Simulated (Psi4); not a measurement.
## Single-point calculation of WOF3

WOF3, multiplicity 2, computed with B3LYP/def2-TZVP, UKS, dispersion D3(BJ), core potentials def2 (Psi4 1.11).

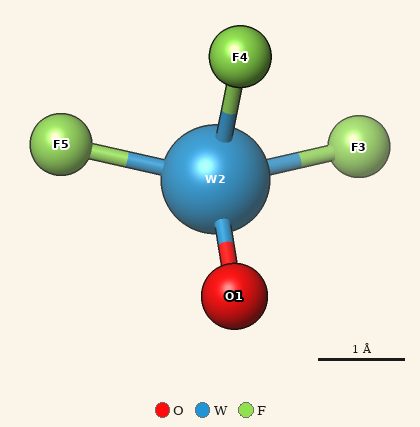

Figure 1. The structure (ball-and-stick view, seen at a tilt; atoms are numbered from 1 in the order of the input). Sticks mark near contacts. Bond lengths as drawn: F–W 1.85 Å and O–W 1.67 Å.

Input file (input.dat)
```
memory 1600 mb

molecule {
  0 2
  O
  W 1 1.670523
  F 2 1.847651 1 105.12326
  F 2 1.847655 1 105.11785 3 -90.0008
  F 2 1.84766 1 105.12317 4 -89.99942
  symmetry c1
}

set basis def2-TZVP
set reference uks

result, w = energy("b3lyp-d3bj2b", return_wfn=True)
```

Run as:
```bash
psi4 -i input.dat -o output.dat -n 1
```

The program's output
```
Psi4 1.11 release

   => Loading Basis Set <=

    Name: DEF2-TZVP
    Role: ORBITAL
    Keyword: BASIS

    !!!  WARNING: ECP capability is in beta. Please check occupations closely.  !!!

   => B3LYP-D3(BJ): Empirical Dispersion <=

        s6 =       1.000000
        s8 =       1.988900
        a1 =       0.398100
        a2 =       4.421100

         ---------------------------------------------------------
                                   SCF
                              UKS Reference
                        1 Threads,   1525 MiB Core
         ---------------------------------------------------------

  ==> Geometry <==

    Molecular point group: c1
    Full point group: C1

    Geometry (in Angstrom), charge = 0, multiplicity = 2:

       Center              X                  Y                   Z               Mass
    ------------   -----------------  -----------------  -----------------  -----------------
         O            0.131888293192    -0.000002539921    -1.673446729901    15.994914619570
         W            0.131888293192    -0.000002539921    -0.002923729901   183.950930920000
         F            0.131888293192    -1.783663465880     0.479121827081    18.998403162730
         F           -1.651822002065     0.000022365373     0.478954450764    18.998403162730
         F            0.131895141994     1.783667831523     0.479121373367    18.998403162730

  Running in c1 symmetry.

  Rotational constants: A =      0.14807  B =      0.10435  C =      0.08686 [cm^-1]
  Rotational constants: A =   4438.94596  B =   3128.26108  C =   2604.11605 [MHz]
  Nuclear repulsion =  230.627639558809619

  Charge       = 0
  Multiplicity = 2
  Electrons    = 49
  Nalpha       = 25
  Nbeta        = 24

  ==> Algorithm <==

  SCF Algorithm Type is DF.
  DIIS enabled.
  MOM disabled.
  Fractional occupation disabled.
  Guess Type is SAD.
  Energy threshold   = 1.00e-06
  Density threshold  = 1.00e-06
  Integral threshold = 1.00e-12

  ==> Primary Basis <==

  Basis Set: DEF2-TZVP
    Blend: DEF2-TZVP
    Number of shells: 58
    Number of basis functions: 164
    Number of Cartesian functions: 190
    Spherical Harmonics?: true
    Max angular momentum: 3

  Core potential: DEF2-TZVP
    Number of shells: 4
    Number of ECP primitives: 10
    Number of ECP core electrons: 60
    Max angular momentum: 3

  ==> DFT Potential <==

   => LibXC <=

    Version 7.1.2

   => Composite Functional: B3LYP-D3BJ2B <=

    B3LYP-d3bj2b Hyb-GGA Exchange-Correlation Functional

    Deriv               =              1
    GGA                 =           TRUE
    Meta                =          FALSE

    Exchange Hybrid     =           TRUE
    MP2 Hybrid          =          FALSE

   => Exchange Functionals <=

    0.0800   Slater exchange
    0.7200         Becke 88

   => Exact (HF) Exchange <=

    0.2000               HF

   => Correlation Functionals <=

    0.1900   Vosko, Wilk & Nusair (VWN5_RPA)
    0.8100   Lee, Yang & Parr

   => LibXC Density Thresholds  <==

    XC_HYB_GGA_XC_B3LYP:  1.00E-15

   => Molecular Quadrature <=

    Radial Scheme          =       TREUTLER
    Pruning Scheme         =           NONE
    Nuclear Scheme         =       TREUTLER

    Blocking Scheme        =         OCTREE
    BS radius alpha        =              1
    Pruning alpha          =              1
    Radial Points          =             75
    Spherical Points       =            302
    Total Points           =         109523
    Total Blocks           =            903
    Max Points             =            255
    Max Functions          =            153
    Weights Tolerance      =       1.00E-15

   => Loading Basis Set <=

    Name: (DEF2-TZVP AUX)
    Role: JKFIT
    Keyword: DF_BASIS_SCF

  ==> Integral Setup <==

  DFHelper Memory: AOs need 0.111 GiB; user supplied 0.774 GiB.
  SCF_SUBTYPE=INCORE selected. In-core MEM_DF algorithm will be used.
  Using in-core AOs.

  ==> MemDFJK: Density-Fitted J/K Matrices <==

    J tasked:                   Yes
    K tasked:                   Yes
    wK tasked:                   No
    Memory [MiB]:               793
    Algorithm:                 Core
    Schwarz Cutoff:           1E-12
    Mask sparsity (%):       6.2835
    Fitting Condition:        1E-10

   => Auxiliary Basis Set <=

  Basis Set: (DEF2-TZVP AUX)
    Blend: DEF2-UNIVERSAL-JKFIT
    Number of shells: 145
    Number of basis functions: 535
    Number of Cartesian functions: 713
    Spherical Harmonics?: true
    Max angular momentum: 6

  Cached 100.0% of DFT collocation blocks in 0.343 [GiB].

  Minimum eigenvalue in the overlap matrix is 3.1719992860E-03.
  Reciprocal condition number of the overlap matrix is 6.5589485850E-04.
    Using symmetric orthogonalization.

  ==> Pre-Iterations <==

  SCF Guess: Superposition of Atomic Densities via on-the-fly atomic UHF (no occupation information).

   -------------------------
    Irrep   Nso     Nmo
   -------------------------
     A        164     164
   -------------------------
    Total     164     164
   -------------------------

  ==> Iterations <==

                           Total Energy        Delta E     RMS |[F,P]|

   @DF-UKS iter SAD:  -440.97256703122082   -4.40973e+02   0.00000e+00
   @DF-UKS iter   1:  -441.39795903087304   -4.25392e-01   9.08475e-03 ADIIS/DIIS
   @DF-UKS iter   2:  -431.42836528304639    9.96959e+00   2.74569e-02 ADIIS/DIIS
   @DF-UKS iter   3:  -441.98741975185783   -1.05591e+01   5.17089e-03 ADIIS/DIIS
   @DF-UKS iter   4:  -442.02829197446749   -4.08722e-02   4.46699e-03 ADIIS/DIIS
   @DF-UKS iter   5:  -442.20487575946345   -1.76584e-01   6.55012e-04 ADIIS/DIIS
   @DF-UKS iter   6:  -442.20466393852649    2.11821e-04   7.01839e-04 ADIIS/DIIS
   @DF-UKS iter   7:  -442.20911824633566   -4.45431e-03   1.91083e-04 ADIIS/DIIS
   @DF-UKS iter   8:  -442.20949947536133   -3.81229e-04   3.12609e-05 DIIS
   @DF-UKS iter   9:  -442.20952063351984   -2.11582e-05   1.05039e-05 DIIS
   @DF-UKS iter  10:  -442.20952651639567   -5.88288e-06   4.90483e-06 DIIS
   @DF-UKS iter  11:  -442.20952956662927   -3.05023e-06   3.69309e-06 DIIS
   @DF-UKS iter  12:  -442.20953066300399   -1.09637e-06   2.60326e-06 DIIS
   @DF-UKS iter  13:  -442.20953219419692   -1.53119e-06   1.81562e-06 DIIS
   @DF-UKS iter  14:  -442.20953441454049   -2.22034e-06   1.46684e-06 DIIS
   @DF-UKS iter  15:  -442.20953664302203   -2.22848e-06   8.28526e-07 DIIS
   @DF-UKS iter  16:  -442.20953725789531   -6.14873e-07   4.10152e-07 DIIS
  Energy and wave function converged.

  ==> Post-Iterations <==

   Electrons on quadrature grid:
      Nalpha   =   24.9999484926 ; deviation = -5.151e-05
      Nbeta    =   23.9999491384 ; deviation = -5.086e-05
      Ntotal   =   48.9998976309 ; deviation = -1.024e-04

   @Spin Contamination Metric:   1.297923181E-03
   @S^2 Expected:                7.500000000E-01
   @S^2 Observed:                7.512979232E-01
   @S   Expected:                5.000000000E-01
   @S   Observed:                5.000000000E-01

    Orbital Energies [Eh]
    ---------------------

    Alpha Occupied:

       1A    -24.721303     2A    -24.721258     3A    -24.708856
       4A    -19.200003     5A     -3.133115     6A     -1.789760
       7A     -1.788205     8A     -1.776901     9A     -1.220075
      10A     -1.194144    11A     -1.189747    12A     -0.976808
      13A     -0.556790    14A     -0.531253    15A     -0.520151
      16A     -0.519147    17A     -0.506093    18A     -0.479076
      19A     -0.471391    20A     -0.465680    21A     -0.437859
      22A     -0.432317    23A     -0.417845    24A     -0.403188
      25A     -0.240074

    Alpha Virtual:

      26A     -0.154702    27A     -0.088486    28A     -0.076952
      29A     -0.048526    30A      0.006508    31A      0.061155
      32A      0.077350    33A      0.091937    34A      0.172583
      35A      0.189161    36A      0.199399    37A      0.213730
      38A      0.215978    39A      0.239767    40A      0.415664
      41A      0.456626    42A      0.474655    43A      0.527595
      44A      0.538994    45A      0.546368    46A      0.571636
      47A      0.609908    48A      0.622005    49A      0.661205
      50A      0.668779    51A      0.698839    52A      0.715042
      53A      0.722571    54A      0.776374    55A      0.878445
      56A      0.891489    57A      0.907764    58A      0.932478
      59A      0.942537    60A      0.943021    61A      0.967357
      62A      0.968277    63A      0.970592    64A      0.981820
      65A      0.999649    66A      1.001993    67A      1.137997
      68A      1.264244    69A      1.379378    70A      1.435548
      71A      1.499484    72A      1.503199    73A      1.618799
      74A      1.852530    75A      1.870438    76A      1.923334
      77A      1.924300    78A      1.955291    79A      1.955998
      80A      1.991916    81A      2.006646    82A      2.050861
      83A      2.052667    84A      2.208378    85A      2.261335
      86A      2.262409    87A      2.333363    88A      2.401418
      89A      2.552320    90A      2.562043    91A      2.577246
      92A      2.671536    93A      2.691532    94A      2.870782
      95A      3.189824    96A      3.207421    97A      3.207732
      98A      3.238281    99A      3.267290   100A      3.333561
     101A      3.512188   102A      3.558252   103A      3.594185
     104A      3.597150   105A      3.894845   106A      3.952811
     107A      4.056615   108A      5.057257   109A      5.057894
     110A      5.071032   111A      5.087210   112A      5.137514
     113A      5.155198   114A      5.166877   115A      6.173748
     116A      6.209684   117A      6.447034   118A      6.463619
     119A      6.654470   120A      6.785412   121A      6.796888
     122A      6.796952   123A      6.805541   124A      6.808182
     125A      6.810895   126A      6.813887   127A      6.814285
     128A      6.815065   129A      6.815216   130A      6.817877
     131A      6.825960   132A      6.829330   133A      6.830256
     134A      6.834070   135A      6.851711   136A      6.862389
     137A      6.867571   138A      6.894739   139A      6.903033
     140A      6.927416   141A      8.198223   142A      8.202233
     143A      8.216538   144A      8.224715   145A      8.225205
     146A      8.244922   147A      8.277803   148A      8.357432
     149A      8.388931   150A      8.408554   151A      8.443268
     152A      8.516616   153A      8.645603   154A      8.727677
     155A      8.737796   156A     40.150313   157A     41.756963
     158A     42.306092   159A     43.482294   160A     56.660992
     161A     56.667331   162A     56.826693   163A     69.722011
     164A    581.550475

    Beta Occupied:

       1A    -24.721100     2A    -24.721051     3A    -24.706421
       4A    -19.198512     5A     -3.117832     6A     -1.778084
       7A     -1.776611     8A     -1.746013     9A     -1.219599
      10A     -1.189020    11A     -1.188315    12A     -0.972304
      13A     -0.554631    14A     -0.529342    15A     -0.516278
      16A     -0.514043    17A     -0.495909    18A     -0.473012
      19A     -0.471101    20A     -0.462368    21A     -0.436067
      22A     -0.429829    23A     -0.405318    24A     -0.402644

    Beta Virtual:

      25A     -0.143042    26A     -0.126644    27A     -0.071779
      28A     -0.069992    29A     -0.038450    30A      0.013490
      31A      0.072908    32A      0.079153    33A      0.094292
      34A      0.179254    35A      0.196771    36A      0.202044
      37A      0.215706    38A      0.222118    39A      0.242337
      40A      0.425836    41A      0.459596    42A      0.478771
      43A      0.532117    44A      0.539693    45A      0.548463
      46A      0.575561    47A      0.618552    48A      0.625618
      49A      0.661860    50A      0.671410    51A      0.700685
      52A      0.716928    53A      0.723044    54A      0.777179
      55A      0.894586    56A      0.898985    57A      0.917408
      58A      0.948467    59A      0.949022    60A      0.967373
      61A      0.971985    62A      0.976398    63A      0.982946
      64A      0.989933    65A      1.001779    66A      1.019270
      67A      1.148744    68A      1.268461    69A      1.389495
      70A      1.444052    71A      1.503277    72A      1.510771
      73A      1.625723    74A      1.853153    75A      1.874385
      76A      1.924199    77A      1.925475    78A      1.956721
      79A      1.956878    80A      1.996644    81A      2.010453
      82A      2.052589    83A      2.054698    84A      2.211326
      85A      2.263513    86A      2.265013    87A      2.338543
      88A      2.403284    89A      2.554112    90A      2.566221
      91A      2.577675    92A      2.679578    93A      2.692172
      94A      2.873081    95A      3.190893    96A      3.208445
      97A      3.208777    98A      3.242956    99A      3.267577
     100A      3.334787   101A      3.514950   102A      3.562554
     103A      3.597832   104A      3.597984   105A      3.897373
     106A      3.953821   107A      4.060144   108A      5.061284
     109A      5.062302   110A      5.072964   111A      5.089535
     112A      5.140897   113A      5.154646   114A      5.168091
     115A      6.179966   116A      6.215810   117A      6.452803
     118A      6.463280   119A      6.656364   120A      6.786097
     121A      6.797390   122A      6.797478   123A      6.806303
     124A      6.808154   125A      6.811836   126A      6.814380
     127A      6.814764   128A      6.815668   129A      6.815795
     130A      6.818601   131A      6.827453   132A      6.832073
     133A      6.832398   134A      6.835507   135A      6.855110
     136A      6.865003   137A      6.869039   138A      6.897242
     139A      6.903125   140A      6.927599   141A      8.199942
     142A      8.203198   143A      8.217315   144A      8.226010
     145A      8.228665   146A      8.249200   147A      8.279488
     148A      8.360466   149A      8.389769   150A      8.409324
     151A      8.447761   152A      8.518816   153A      8.648723
     154A      8.730981   155A      8.737972   156A     40.129585
     157A     41.739443   158A     42.285674   159A     43.481605
     160A     56.662822   161A     56.667532   162A     56.827470
     163A     69.702171   164A    581.472526

    Final Occupation by Irrep:
              A
    DOCC [    24 ]
    SOCC [     1 ]
    NA   [    25 ]
    NB   [    24 ]

  @DF-UKS Final Energy:  -442.20953725789531

   => Energetics <=

    Nuclear Repulsion Energy =            230.6276395588096193
    One-Electron Energy =               -1093.6427389072468941
    Two-Electron Energy =                 459.3722341400635401
    DFT Exchange-Correlation Energy =     -38.5609176382586085
    Empirical Dispersion Energy =          -0.0057544112629683
    VV10 Nonlocal Energy =                  0.0000000000000000
    Total Energy =                       -442.2095372578953061

  UHF NO Occupations:
  HONO-2 :   23  A 1.9998626
  HONO-1 :   24  A 1.9998237
  HONO-0 :   25  A 1.0000000
  LUNO+0 :   26  A 0.0001763
  LUNO+1 :   27  A 0.0001374
  LUNO+2 :   28  A 0.0001199
  LUNO+3 :   29  A 0.0000989

Computation Completed

Properties will be evaluated at   0.000000,   0.000000,   0.000000 [a0]

Properties computed using the SCF density matrix

 Multipole Moments:

 ------------------------------------------------------------------------------------
     Multipole            Electronic (a.u.)      Nuclear  (a.u.)        Total (a.u.)
 ------------------------------------------------------------------------------------

 L = 1.  Multiply by 2.5417464519 to convert [e a0] to [Debye]
 Dipole X            :         18.7224982          -18.1239941            0.5985041
 Dipole Y            :         -0.0007228            0.0003490           -0.0003737
 Dipole Z            :          1.3119713           -0.9330092            0.3789622
 Magnitude           :                                                    0.7083923

 ------------------------------------------------------------------------------------

	total time  =         13 seconds =       0.22 minutes

    Psi4 run time: 0:00:13.46
```

Key numbers

- outcome: converged
- total energy: −442.209537 hartree
- dispersion energy: −0.005754 hartree
- basis functions: 164
- ⟨S²⟩: 0.751
- dipole moment: 1.80 D
- hardware: 1 thread of Intel Xeon (Granite Rapids), 32 GiB of memory available, shared host
- wall time: 15 s
- peak memory: 0.68 GiB
